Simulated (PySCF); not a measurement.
# Spin–spin coupling calculation of C6H9FO

- system: C6H9FO
- method: HCTH407/6-31G* indirect spin-spin coupling, non-relativistic, gas phase (PySCF 2.14.0)

The geometry comes from this level: GFN2-xTB. It belongs to a series of runs on one base structure; here: HCTH407/6-31G*; guess huckel. Figures and captions count atoms from 1; the log counts them from 0 in places.

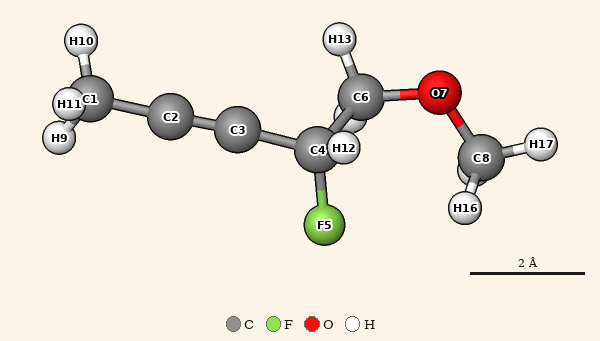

Fig. 1: The structure as given in the input (ball-and-stick view, seen at a tilt; atoms are numbered from 1 in the order of the input).

### Input file
```
{"job": {"kind": "j", "xc": "HCTH407", "basis": "6-31G*", "scf": {"guess": "huckel"}}, "charge": 0, "multiplicity": 1}
C      3.777289     0.304434     0.490275
C      2.340873     0.434627     0.422563
C      1.145033     0.516609     0.391471
C     -0.294255     0.674805     0.290345
F     -0.581611     1.701275    -0.604810
C     -0.970373    -0.626619    -0.183126
O     -2.319707    -0.732635     0.183543
C     -3.194427     0.089702    -0.557664
H      4.226189     0.732803    -0.404880
H      4.051867    -0.747657     0.556396
H      4.160512     0.828846     1.364717
H     -0.719177     0.987174     1.254848
H     -0.467563    -1.470186     0.296452
H     -0.848068    -0.704747    -1.273384
H     -3.116927    -0.122059    -1.630753
H     -2.998354     1.153522    -0.394390
H     -4.198297    -0.148310    -0.211515
```

The first line tells a small driver script what to run in PySCF; the rest is the geometry in Å.

Launch command:
```bash
OMP_NUM_THREADS=1 python <driver script> task.json out
```

### What the program printed
```
final grid: 138408 points
cycle   1  E = -392.5408977354  dE =  1.238e+01  |g| = 7.812e+00  |ddm| = 1.150e+01
cycle   2  E = -332.1173051982  dE =  6.042e+01  |g| = 9.627e+00  |ddm| = 4.922e+01
cycle   3  E = -312.6990205417  dE =  1.942e+01  |g| = 1.152e+01  |ddm| = 1.215e+02
cycle   4  E = -405.6167679975  dE = -9.292e+01  |g| = 2.835e+00  |ddm| = 1.321e+02
cycle   5  E = -381.6968235551  dE =  2.392e+01  |g| = 7.309e+00  |ddm| = 1.857e+01
cycle   6  E = -408.4195043310  dE = -2.672e+01  |g| = 1.544e+00  |ddm| = 1.778e+01
cycle   7  E = -408.6105079173  dE = -1.910e-01  |g| = 1.297e+00  |ddm| = 3.163e+00
cycle   8  E = -408.9374413059  dE = -3.269e-01  |g| = 3.253e-01  |ddm| = 1.789e+00
cycle   9  E = -408.9379280529  dE = -4.867e-04  |g| = 3.059e-01  |ddm| = 5.155e-01
cycle  10  E = -408.9641718188  dE = -2.624e-02  |g| = 4.672e-02  |ddm| = 3.897e-01
cycle  11  E = -408.9645567704  dE = -3.850e-04  |g| = 2.477e-02  |ddm| = 6.849e-02
cycle  12  E = -408.9646872828  dE = -1.305e-04  |g| = 7.928e-03  |ddm| = 2.415e-02
cycle  13  E = -408.9647024587  dE = -1.518e-05  |g| = 3.010e-03  |ddm| = 1.432e-02
cycle  14  E = -408.9647050242  dE = -2.566e-06  |g| = 6.301e-04  |ddm| = 4.360e-03
cycle  15  E = -408.9647051296  dE = -1.054e-07  |g| = 2.124e-04  |ddm| = 8.744e-04
cycle  16  E = -408.9647051383  dE = -8.661e-09  |g| = 1.181e-04  |ddm| = 3.558e-04
cycle  17  E = -408.9647051410  dE = -2.718e-09  |g| = 3.868e-05  |ddm| = 1.559e-04
cycle  18  E = -408.9647051413  dE = -3.002e-10  |g| = 1.013e-05  |ddm| = 5.096e-05
converged SCF energy = -408.9647051413

Indirect spin-spin couplings (Hz)
  i      j    bonds     total        FC       PSO       DSO        SD
  0 C    1 C    1     70.843    72.067    -1.412     0.188         -
  0 C    2 C    2      7.572     7.882    -0.180    -0.131         -
  0 C    3 C    3      1.232     1.237     0.046    -0.050         -
  0 C    4 F    4     -3.312    -3.152    -0.038    -0.152     0.030
  0 C    5 C    4     -0.831    -0.821     0.014    -0.024         -
  0 C    8 H    1    143.446   141.857     0.961     0.627         -
  0 C    9 H    1    143.090   141.495     0.966     0.628         -
  0 C   10 H    1    143.762   142.182     0.955     0.625         -
  0 C   11 H    4     -1.251    -1.175     0.132    -0.207         -
  1 C    2 C    1    190.271   186.151     3.950     0.171         -
  1 C    3 C    2      6.391     6.442     0.036    -0.087         -
  1 C    4 F    3     14.650    15.811    -1.112    -0.212     0.163
  1 C    5 C    3      3.725     3.847    -0.093    -0.029         -
  1 C    6 O    4     -0.310    -0.320    -0.020     0.030         -
  1 C    8 H    2    -13.451   -13.256    -0.044    -0.151         -
  1 C    9 H    2    -13.325   -13.127    -0.040    -0.159         -
  1 C   10 H    2    -13.186   -12.969    -0.054    -0.163         -
  1 C   11 H    3      5.237     5.019     0.558    -0.340         -
  1 C   12 H    4      0.178     0.216    -0.039     0.000         -
  1 C   13 H    4      0.206     0.210     0.107    -0.111         -
  2 C    3 C    1     77.370    78.692    -1.640     0.318         -
  2 C    4 F    2      9.181    11.415    -2.041     0.106    -0.299
  2 C    5 C    2     -0.019    -0.086    -0.006     0.072         -
  2 C    6 O    3     -1.874    -1.936     0.039     0.023         -
  2 C    7 C    4     -0.170    -0.160     0.041    -0.051         -
  2 C    8 H    3      6.467     6.406     0.440    -0.379         -
  2 C    9 H    3      6.070     6.028     0.406    -0.365         -
  2 C   10 H    3      6.130     6.086     0.415    -0.372         -
  2 C   11 H    2     -9.572    -9.430    -0.184     0.043         -
  2 C   12 H    3      1.343     1.170    -0.153     0.327         -
  2 C   13 H    3     -0.235    -0.289    -0.025     0.079         -
  2 C   16 H    5      0.153     0.234     0.177    -0.258         -
  3 C    4 F    1   -214.595  -256.163    24.409     1.026    16.134
  3 C    5 C    1     56.422    57.058    -0.949     0.313         -
  3 C    6 O    2     -1.763    -1.979     0.240    -0.024         -
  3 C    7 C    3      0.177     0.172    -0.006     0.011         -
  3 C    8 H    4     -0.576    -0.484     0.074    -0.165         -
  3 C    9 H    4     -1.404    -1.327     0.081    -0.158         -
  3 C   10 H    4     -1.716    -1.643     0.084    -0.156         -
  3 C   11 H    1    177.631   176.849    -0.587     1.369         -
  3 C   12 H    2      4.541     4.511    -0.101     0.131         -
  3 C   13 H    2     -2.437    -2.435    -0.131     0.130         -
  3 C   14 H    4      0.627     0.672     0.067    -0.112         -
  3 C   15 H    4      0.949     0.873    -0.196     0.272         -
  3 C   16 H    4     -0.460    -0.337     0.157    -0.279         -
  4 F    5 C    2     20.644    18.753     0.457     0.099     1.335
  4 F    6 O    3     -0.096    -0.696     0.418     0.043     0.139
  4 F    7 C    4      3.503     3.696    -0.111     0.119    -0.202
  4 F    8 H    5     12.537    12.752     0.166    -0.280    -0.100
  4 F    9 H    5      7.809     7.991     0.402    -0.741     0.157
  4 F   10 H    5      1.400     1.615     0.321    -0.569     0.032
  4 F   11 H    2     43.444    39.805     7.418    -0.485    -3.295
  4 F   12 H    3     27.697    29.662     0.000    -1.777    -0.188
  4 F   13 H    3     13.634    13.243     0.282     0.582    -0.473
  4 F   14 H    5     -0.568    -0.273    -0.505     0.224    -0.014
  4 F   15 H    5      5.926     6.028    -2.013     1.696     0.214
  4 F   16 H    5      2.606     2.963     0.549    -0.968     0.061
  5 C    6 O    1     16.375    16.208     0.312    -0.144         -
  5 C    7 C    2     -2.949    -2.724    -0.197    -0.028         -
  5 C    8 H    5      0.309     0.348     0.058    -0.097         -
  5 C    9 H    5      2.577     2.589     0.008    -0.020         -
  5 C   10 H    5      2.297     2.350     0.085    -0.138         -
  5 C   11 H    2     -3.870    -3.871    -0.055     0.057         -
  5 C   12 H    1    150.382   149.369    -0.134     1.146         -
  5 C   13 H    1    150.278   149.300    -0.225     1.202         -
  5 C   14 H    3      2.461     2.473    -0.053     0.040         -
  5 C   15 H    3      0.650     0.728    -0.057    -0.020         -
  5 C   16 H    3      9.188     9.459     0.308    -0.578         -
  6 O    7 C    1     14.677    15.373    -0.576    -0.121         -
  6 O    9 H    6     -0.154    -0.182    -0.024     0.052         -
  6 O   11 H    3     -1.538    -1.536     0.109    -0.111         -
  6 O   12 H    2    -11.873   -11.431    -0.460     0.017         -
  6 O   13 H    2     -1.049    -0.718    -0.414     0.083         -
  6 O   14 H    2     -1.262    -0.822    -0.558     0.118         -
  6 O   15 H    2     -1.511    -1.162    -0.455     0.106         -
  6 O   16 H    2    -11.040   -10.437    -0.665     0.062         -
  7 C   12 H    3      9.603     9.866     0.336    -0.598         -
  7 C   13 H    3      4.217     4.169    -0.017     0.065         -
  7 C   14 H    1    139.786   138.826     0.100     0.859         -
  7 C   15 H    1    144.783   143.849     0.042     0.892         -
  7 C   16 H    1    142.684   141.750     0.129     0.806         -
  8 H    9 H    2    -18.224   -17.099     1.680    -2.805         -
  8 H   10 H    2    -17.968   -16.845     1.685    -2.808         -
  8 H   11 H    5      1.629     2.039     0.519    -0.929         -
  8 H   16 H    8     -0.227    -0.004     0.333    -0.556         -
  9 H   10 H    2    -17.521   -16.386     1.682    -2.817         -
  9 H   11 H    5      0.649     0.999     0.417    -0.768         -
  9 H   12 H    6      0.244     0.169    -0.248     0.323         -
  9 H   15 H    8     -0.182     0.009     0.298    -0.489         -
  9 H   16 H    8     -0.187     0.019     0.308    -0.514         -
 10 H   11 H    5      4.541     4.768     0.178    -0.405         -
 10 H   12 H    6     -0.285    -0.089     0.216    -0.412         -
 10 H   13 H    6     -0.363    -0.068     0.402    -0.696         -
 10 H   14 H    8     -0.198     0.005     0.313    -0.516         -
 10 H   16 H    8     -0.195     0.022     0.324    -0.540         -
 11 H   12 H    3     -0.149     0.162     0.337    -0.648         -
 11 H   13 H    3      4.756     5.754     1.491    -2.489         -
 11 H   14 H    5     -0.483    -0.011     0.731    -1.203         -
 11 H   15 H    5      0.485     0.073    -0.852     1.264         -
 11 H   16 H    5     -0.217     0.084     0.391    -0.693         -
 12 H   13 H    2    -16.216   -15.411     0.840    -1.645         -
 12 H   14 H    4     -1.178    -0.516     0.916    -1.578         -
 12 H   15 H    4     -1.541    -0.733     1.202    -2.010         -
 12 H   16 H    4     -0.756    -0.026     1.225    -1.955         -
 13 H   14 H    4      1.023     0.402    -1.284     1.905         -
 13 H   15 H    4      0.425     0.693     0.124    -0.392         -
 13 H   16 H    4     -1.279    -0.536     0.999    -1.741         -
 14 H   15 H    2    -10.889    -9.856     1.020    -2.053         -
 14 H   16 H    2    -13.732   -12.526     1.221    -2.427         -
 15 H   16 H    2    -13.222   -12.064     1.150    -2.308         -
```

### Results in brief

- outcome: converged
- total energy: −408.964705 hartree
- HOMO: −5.68 eV
- LUMO: −0.06 eV
- dipole moment: 1.48 D
- hardware: 1 CPU thread, shared host
- wall time: 26 s
- peak memory: 0.47 GiB

### Remarks

Settings chosen away from the usual ones: HCTH407/6-31G*; guess huckel.

Hardware used: one thread of Arm Neoverse V2. The machine was shared with other jobs.
